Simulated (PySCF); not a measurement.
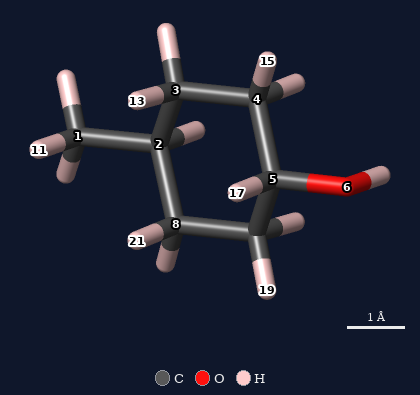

The structure (stick view, seen at a tilt; atoms are numbered from 1 in the order of the input). Bond lengths as drawn: C–C 1.52 Å, C–H 1.09 to 1.10 Å, C–O 1.42 Å and H–O 0.96 Å.

**Single-point calculation, with input and output: C7H14O**

System: C7H14O (trans-4-Methylcyclohexanol), SMILES C[C@H]1CC[C@H](O)CC1.
Method: PBE/def2-SVP, RKS (PySCF 2.14.0).

The geometry comes from this level: PBE0-D4/def2-TZVP.

Input (calc.py):
```python
# trans-4-Methylcyclohexanol
from pyscf import gto, dft

molecule = gto.M(
    atom=[
    ('C', (0.138220, -2.586440, -0.242050)),
    ('C', (-0.209540, -1.110380, -0.320450)),
    ('C', (-0.615370, -0.556870, 1.041230)),
    ('C', (-0.939060, 0.929140, 0.984430)),
    ('C', (0.217520, 1.730860, 0.411620)),
    ('O', (-0.062710, 3.117390, 0.375380)),
    ('C', (0.619950, 1.193610, -0.951440)),
    ('C', (0.942810, -0.292540, -0.893590)),
    ('H', (0.403380, -2.986420, -1.224220)),
    ('H', (-0.698880, -3.173400, 0.144850)),
    ('H', (0.992210, -2.747630, 0.423500)),
    ('H', (-1.068960, -0.993250, -0.996580)),
    ('H', (0.208940, -0.722760, 1.747780)),
    ('H', (-1.471430, -1.115420, 1.432720)),
    ('H', (-1.191080, 1.315610, 1.975640)),
    ('H', (-1.820570, 1.087380, 0.346960)),
    ('H', (1.074870, 1.640900, 1.089780)),
    ('H', (-0.813410, 3.252060, -0.210530)),
    ('H', (1.470590, 1.767130, -1.329420)),
    ('H', (-0.212450, 1.360190, -1.649880)),
    ('H', (1.830260, -0.447710, -0.265450)),
    ('H', (1.204720, -0.661460, -1.890280)),
],
    verbose=3,
    max_memory=1860,
    basis='def2-svp',
    charge=0,
)

mf = dft.RKS(molecule, xc='pbe')
mf.conv_tol = 1e-10
mf.grids.level = 5
mf.kernel()
if not mf.converged:
    mf = mf.newton().run(mf.mo_coeff, mf.mo_occ)

energy = mf.e_tot
print('E(%s) = %.9f' % ('PBE', energy))
```

Hardware: 1 thread of Intel Xeon @ 2.70GHz, 189 GiB of memory available, shared host.

Launched with:
```bash
OMP_NUM_THREADS=1 python calc.py
```

What the program printed:
```
converged SCF energy = -349.683931037524
E(PBE) = -349.683931038
```

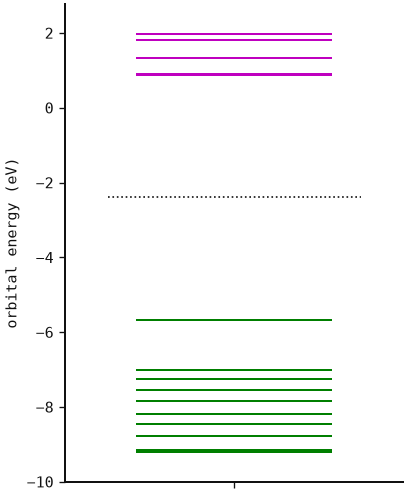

Orbital energies near the frontier; the dotted line parts filled from empty levels, and levels within 0.02 eV of each other stand side by side. Highest filled −5.67 eV, lowest empty 0.87 eV, 6.54 eV apart.

Summary:

| quantity | value |
| --- | --- |
| outcome | converged |
| total energy | −349.683931 hartree |
| basis functions | 182 |
| HOMO | −5.67 eV |
| LUMO | 0.87 eV |
| dipole moment | 1.56 D |
| wall time | 98 s |
| peak memory | 1.7 GiB |
